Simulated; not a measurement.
**O on a two-dimensional sheet of GeSe of the puckered type: a probe moved over the surface at fixed height**

How does the energy of O on a two-dimensional sheet of GeSe of the puckered type (4 atoms of substrate and one adsorbate in a 1 × 1 cell) change over two coordinates at once? A grid of runs gives the map.

Method: DFT PBE+D3(BJ), scalar-relativistic, plane waves, PAW.

## Step 1: Starting point

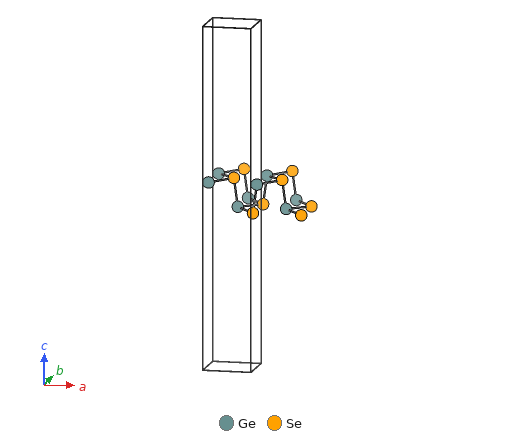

The starting structure, seen slightly off an axis (germanium teal, selenium orange). 2×2×1 cells are drawn.

Coordinates:

```cif
data_structure
_symmetry_space_group_name_H-M 'P 1'
_symmetry_Int_Tables_number 1
_cell_length_a 4.2351
_cell_length_b 3.9621
_cell_length_c 30.0000
_cell_angle_alpha 90.000
_cell_angle_beta 90.000
_cell_angle_gamma 90.000
_cell_volume 503.40
loop_
_atom_site_label
_atom_site_type_symbol
_atom_site_fract_x
_atom_site_fract_y
_atom_site_fract_z
_atom_site_occupancy
Ge1 Ge 0.07062 0.25000 0.54034 1
Ge2 Ge 0.57062 0.75000 0.45966 1
Se1 Se 0.48938 0.75000 0.54338 1
Se2 Se 0.98938 0.25000 0.45662 1
```

This sheet was relaxed beforehand with the same method; its gap on the mesh is 1.35 eV.

## Step 2: Plan of the scan

Atoms count from 1 in the order of the input.

O is moved over the surface cell at a fixed height above a rigid substrate; the origin of the map has the adsorbate above Se3; the height is held at 2.50 Å.

- position of O5 along the first surface vector, from above Se3: 6 values from 0.000 to 0.833, periodic
- position of O5 along the second surface vector, from above Se3: 6 values from 0.000 to 0.833, periodic

Nothing else is relaxed. Points are written as (first, second).

The two vectors of the plane (Å): (4.235, 0.000, 0.000); (0.000, 3.962, 0.000).

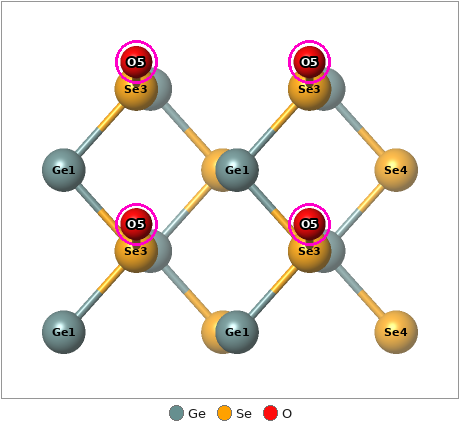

The geometry at (0/6, 1/6) of the map's two axes. Rings mark the moved atoms.

Below, 6 of the grid's runs; all are launched alike.

## Step 3: Grid point (0/6, 1/6) of the map's two axes

A dipole layer in the vacuum cancels the field that periodic copies would set up if the slab's two faces differ.

Input file input.yaml:

```yaml
crystal:
  lattice:
    - [4.2351072793, 0.0, 0.0]
    - [0.0, 3.9620833977, 0.0]
    - [0.0, 0.0, 19.7028722899]
  atoms:
    - { symbol: Ge, position: [0.0706158829, 0.25, 0.3304911327] }
    - { symbol: Ge, position: [0.5706158829, 0.75, 0.2076472734] }
    - { symbol: Se, position: [0.4893841171, 0.75, 0.3351223209] }
    - { symbol: Se, position: [0.9893841171, 0.25, 0.2030160852] }
    - { symbol: O, position: [0.4893841171, 0.9166666667, 0.4620073742], spin: 2.0 }
basis:
  ecutwfc: 420
kpoints:
  mp_grid: { grid: [6, 7, 1] }
hamiltonian:
  xc: pbe
  pseudopotentials: { kind: paw, paw: { folder: soft_1 } }
  dispersion: d3bj
scf:
  occupations: { method: gaussian, width: 0.05 }
output:
  forces: true
  eigenvalues: true
  populations: true
magnetization:
  spin_polarized: true
efield:
  axis: 3
  dipole_correction: true
  ramp_width: 0.04
```

On the command line:

```sh
> dft run input.yaml --threads 2 --pin off --max-ram 6144MiB --backend cpu --events-out ev --progress --plain --runs-dir out
```

Log, cut to the lines that bear on the results:

```text
Warning: RAYON_NUM_THREADS=2 ignored (pool sized by the plan → 2); use --threads N
[...]
Pseudopotentials: kind: paw
Pseudopotential: Ge, paw, valence charge 14, recommended cutoff 420 eV (normal), <dir>
Pseudopotential: Se, paw, valence charge 16, recommended cutoff 420 eV (normal), <dir>
Pseudopotential: O, paw, valence charge 6, recommended cutoff 420 eV (normal), <dir>
Functional definition: PBE
[...]
Crystal: 5 atoms, lattice volume = 330.611 Å³
Basis set: ecut = 420 eV, 6443 PW (Γ), exchange–correlation on 60×54×270 points (8 copies of the dense FFT grid, shifted against one another)
Bands: 41, of which v1, the nominal top of the filled ones, is band 33 counted from 1 (32 counted from 0)
Symmetry: 1 space group operations
k-points: 22 of 42 (time reversal used)
[...]
Starting moments: Σ|m| = 2 μB on 1 of 5 sites
[...]
SCF iter   1: F=—  HF=-20094.100796 eV  |F-HF|=—  |Δ(HF+E_count)|=         —  Δρ=5.83e-2 (↑7.60e-3 ↓5.83e-2)  dr2=4.14e1  dr2_m=2.43e0  M=0.297 μB ∫|m|=0.566 μB  β_m=0.30  ethr=3.10e-3  p=-0.000 e·Å  D=-4.95e-6 V/Å  ΔV_dip=0.00 eV  dr2_dipole=1.14e1  V_vac-E_F(+/−)=6.43/6.43 eV  ⟨swp⟩=8.6 [...]
spin=Collinear: LDOS preconditioning applied to the charge; magnetization (m = ρ↑ − ρ↓) channel mixes plain (no charge-response kernel on spin).
[...]
spin-set hold released at iteration 7 (site moments contracting): the magnetisation degrees of freedom join the quasi-Newton model from the next iteration; the mixer history was flushed
[...]
at 1 of the mixer's solves, the last at iteration 21, it left a direction of its history that read negative out of its fit and stepped the other way along it
SCF converged after 34 iterations
Magnetization: 2.0000 μB (34.0000 up, 32.0000 down)
Absolute magnetization: 2.0605 μB (∫|ρ↑−ρ↓|, with the PAW one-centre terms)
Spin contamination: 0.0101 ħ² per cell (⟨S²⟩ above its minimum at these occupations)
Per-site moments (μB) at R_I (Å): [(0.00704053126532862, 1.0457189376960017), (0.05857437345838268, 1.0457189376960017), (0.07280060071367803, 1.0457189376960017), (0.024055891830372506, 1.0457189376960017), (1.60862047825141, 1.0666183182393945)]
Free energy (F): -20092.305896 eV
[...]
E sigma→0 (E₀):  -20092.305896 eV
Entropy (-TS):   -0.000000 eV (-0.000 meV/atom)
Fermi energy:    -1.597364 eV
Dipole field:    D = -0.127494 V/Å  (p = -0.232942 e·Å, saw-weighted, corrected)
Work function:   Φ+ = 6.9648 eV   Φ− = 4.4528 eV
Levels:          The Fermi level and band energies are counted from a zero that moves with the ramp; work functions are not
[...]
--- Forces (eV/Å), atoms counted from 1 ---
  atom   1  Ge    -0.08849269    -0.00644989     0.42992799
  atom   2  Ge     0.10818107     0.03250040     0.01323426
  atom   3  Se     0.05081101     0.09092894     0.29492578
  atom   4  Se    -0.06792397    -0.02361799    -0.19896913
  atom   5  O     -0.00257290    -0.09335503    -0.53908943
[...]
--- Band table (eV; the first three rows and the last of 44) ---
[...]
--- Löwdin populations: 5 sites ---
  site symbol       q [e]    m [muB]
     0     Ge     13.7524     0.0052
     1     Ge     13.8273     0.1415
     2     Se     15.9432     0.0878
     3     Se     16.1045     0.0358
     4      O      6.1979     1.7266
  spilling = 0.002647 (of n_electrons = 66.000000)
```

Wall time 40 s (2 threads of Intel Xeon 6975P-C (Granite Rapids), shared host); peak memory 0.83 GiB.

Read from this run: gap on the mesh 0.34 eV (a mesh can miss band crossings, so it may be none); dipole along +c -0.233 e·Å per cell.

## Step 4: Grid point (2/6, 1/6) of the map's two axes

input.yaml, as its differences from that of step 3:

```diff
@@ -10,3 +10,3 @@
     - { symbol: Se, position: [0.9893841171, 0.25, 0.2030160852] }
-    - { symbol: O, position: [0.4893841171, 0.9166666667, 0.4620073742], spin: 2.0 }
+    - { symbol: O, position: [0.8227174505, 0.9166666667, 0.4620073742], spin: 2.0 }
 basis:
```

On the command line:

```sh
> dft run input.yaml --threads 2 --pin off --max-ram 6144MiB --backend cpu --events-out ev --progress --plain --runs-dir out
```

Log, cut to the lines that bear on the results:

```text
[...]
at 6 of the mixer's solves, the last at iteration 23, it left a direction of its history that read negative out of its fit and stepped the other way along it
SCF converged after 38 iterations
Magnetization: 1.9983 μB (33.9991 up, 32.0009 down)
Absolute magnetization: 2.0510 μB (∫|ρ↑−ρ↓|, with the PAW one-centre terms)
Spin contamination: 0.0088 ħ² per cell (⟨S²⟩ above its minimum at these occupations)
Per-site moments (μB) at R_I (Å): [(0.02799847698604413, 1.0457189376960017), (0.02014091246455091, 1.0457189376960017), (0.06611509563487984, 1.0457189376960017), (0.03928131546328575, 1.0457189376960017), (1.7036327050976348, 1.2152282353881492)]
Free energy (F): -20092.280638 eV
[...]
E sigma→0 (E₀):  -20092.280558 eV
Entropy (-TS):   -0.000160 eV (-0.032 meV/atom)
Fermi energy:    -1.667046 eV
Dipole field:    D = -0.119689 V/Å  (p = -0.218681 e·Å, saw-weighted, corrected)
Work function:   Φ+ = 6.9412 eV   Φ− = 4.5830 eV
Levels:          The Fermi level and band energies are counted from a zero that moves with the ramp; work functions are not
[...]
--- Forces (eV/Å), atoms counted from 1 ---
  atom   1  Ge    -0.02267554    -0.10117186     0.54131741
  atom   2  Ge     0.05157035     0.00667469     0.04595354
  atom   3  Se     0.04817766     0.05257444     0.14396885
  atom   4  Se    -0.06604888    -0.01311400    -0.13106932
  atom   5  O     -0.01102204     0.05503264    -0.60009302
[...]
--- Band table (eV; the first three rows and the last of 44) ---
[...]
--- Löwdin populations: 5 sites ---
  site symbol       q [e]    m [muB]
     0     Ge     13.7421     0.0265
     1     Ge     13.8302     0.0457
     2     Se     15.9904     0.0877
     3     Se     16.0986     0.0650
     4      O      6.1685     1.7721
  spilling = 0.002580 (of n_electrons = 66.000000)
```

Wall time 46 s (2 threads of Intel Xeon 6975P-C (Granite Rapids), shared host); peak memory 0.83 GiB.

This gives gap on the mesh 0.15 eV (a mesh can miss band crossings, so it may be none); dipole along +c -0.219 e·Å per cell.

## Step 5: Point (4/6, 1/6) of the map's two axes

input.yaml, as its differences from that of step 4:

```diff
@@ -10,3 +10,3 @@
     - { symbol: Se, position: [0.9893841171, 0.25, 0.2030160852] }
-    - { symbol: O, position: [0.8227174505, 0.9166666667, 0.4620073742], spin: 2.0 }
+    - { symbol: O, position: [1.1560507838, 0.9166666667, 0.4620073742], spin: 2.0 }
 basis:
```

On the command line:

```sh
> dft run input.yaml --threads 2 --pin off --max-ram 6144MiB --backend cpu --events-out ev --progress --plain --runs-dir out
```

Log, cut to the lines that bear on the results:

```text
Warning: RAYON_NUM_THREADS=2 ignored (pool sized by the plan → 2); use --threads N
[...]
[... 5 set-up lines as earlier in the session ...]
[...]
Crystal: 5 atoms, lattice volume = 330.611 Å³
Basis set: ecut = 420 eV, 6443 PW (Γ), exchange–correlation on 60×54×270 points (8 copies of the dense FFT grid, shifted against one another)
Bands: 41, of which v1, the nominal top of the filled ones, is band 33 counted from 1 (32 counted from 0)
[... 1 set-up line as earlier in the session ...]
k-points: 22 of 42 (time reversal used)
[...]
Starting moments: Σ|m| = 2 μB on 1 of 5 sites
[...]
Free energy (F): -20092.278564 eV
[...]
E sigma→0 (E₀):  -20092.278177 eV
Entropy (-TS):   -0.000772 eV (-0.154 meV/atom)
Fermi energy:    -1.720586 eV
Dipole field:    D = -0.123311 V/Å  (p = -0.225298 e·Å, saw-weighted, corrected)
Work function:   Φ+ = 7.0239 eV   Φ− = 4.5943 eV
Levels:          The Fermi level and band energies are counted from a zero that moves with the ramp; work functions are not
[...]
--- Forces (eV/Å), atoms counted from 1 ---
  atom   1  Ge     0.11324606    -0.04973751     0.65440874
  atom   2  Ge    -0.00157723     0.00319817     0.04958594
  atom   3  Se    -0.06048864    -0.05205579     0.07870997
  atom   4  Se    -0.06526544    -0.02594080    -0.15184496
  atom   5  O      0.01408519     0.12453674    -0.63085127
[...]
--- Band table (eV; the first three rows and the last of 44) ---
[...]
--- Löwdin populations: 5 sites ---
  site symbol       q [e]    m [muB]
     0     Ge     13.7341     0.0280
     1     Ge     13.8281     0.0665
     2     Se     15.9952     0.0619
     3     Se     16.0975     0.0791
     4      O      6.1734     1.7518
  spilling = 0.002601 (of n_electrons = 66.000000)
```

It took 5.2 min on 2 threads of Intel Xeon 6975P-C (Granite Rapids), shared host; peak memory 1.4 GiB.

Read from this run: work function 7.02 eV (top face), 4.59 eV (bottom face); gap on the mesh 0.09 eV, too small against the smearing to count; dipole along +c -0.225 e·Å per cell.

## Step 6: Point (1/6, 1/6) of the map's two axes

input.yaml, as its differences from that of step 5:

```diff
@@ -10,3 +10,3 @@
     - { symbol: Se, position: [0.9893841171, 0.25, 0.2030160852] }
-    - { symbol: O, position: [1.1560507838, 0.9166666667, 0.4620073742], spin: 2.0 }
+    - { symbol: O, position: [0.6560507838, 0.9166666667, 0.4620073742], spin: 2.0 }
 basis:
```

On the command line:

```sh
> dft run input.yaml --threads 2 --pin off --max-ram 6144MiB --backend cpu --events-out ev --progress --plain --runs-dir out
```

Log, cut to the lines that bear on the results:

```text
[...]
at 1 of the mixer's solves, the last at iteration 22, it left a direction of its history that read negative out of its fit and stepped the other way along it
SCF converged after 28 iterations
Magnetization: 2.0000 μB (34.0000 up, 32.0000 down)
Absolute magnetization: 2.0500 μB (∫|ρ↑−ρ↓|, with the PAW one-centre terms)
Spin contamination: 0.0093 ħ² per cell (⟨S²⟩ above its minimum at these occupations)
Per-site moments (μB) at R_I (Å): [(0.009406573633449919, 1.0457189376960017), (0.04319705649074883, 1.0457189376960017), (0.07808382547530691, 1.0457189376960017), (0.022334039759867943, 1.0457189376960017), (1.6459841138250073, 1.105645012480961)]
Free energy (F): -20092.287905 eV
[...]
E sigma→0 (E₀):  -20092.287905 eV
Entropy (-TS):   -0.000000 eV (-0.000 meV/atom)
Fermi energy:    -1.608581 eV
Dipole field:    D = -0.121977 V/Å  (p = -0.222861 e·Å, saw-weighted, corrected)
Work function:   Φ+ = 6.9261 eV   Φ− = 4.5228 eV
Levels:          The Fermi level and band energies are counted from a zero that moves with the ramp; work functions are not
[...]
--- Forces (eV/Å), atoms counted from 1 ---
  atom   1  Ge    -0.17839422    -0.05171564     0.46272403
  atom   2  Ge     0.13097083     0.02411213     0.03267802
  atom   3  Se     0.18258953     0.10791374     0.27517641
  atom   4  Se    -0.09021026    -0.00862838    -0.25626033
  atom   5  O     -0.04495330    -0.07167951    -0.51430338
[...]
--- Band table (eV; the first three rows and the last of 44) ---
[...]
--- Löwdin populations: 5 sites ---
  site symbol       q [e]    m [muB]
     0     Ge     13.7505     0.0128
     1     Ge     13.8237     0.1018
     2     Se     15.9634     0.0983
     3     Se     16.1073     0.0328
     4      O      6.1835     1.7516
  spilling = 0.002601 (of n_electrons = 66.000000)
```

Run time: 34 s. Hardware: 2 threads of Intel Xeon 6975P-C (Granite Rapids), shared host; peak memory 0.83 GiB.

This gives gap on the mesh 0.32 eV (a mesh can miss band crossings, so it may be none); dipole along +c -0.223 e·Å per cell.

[end of part 1 of 2]
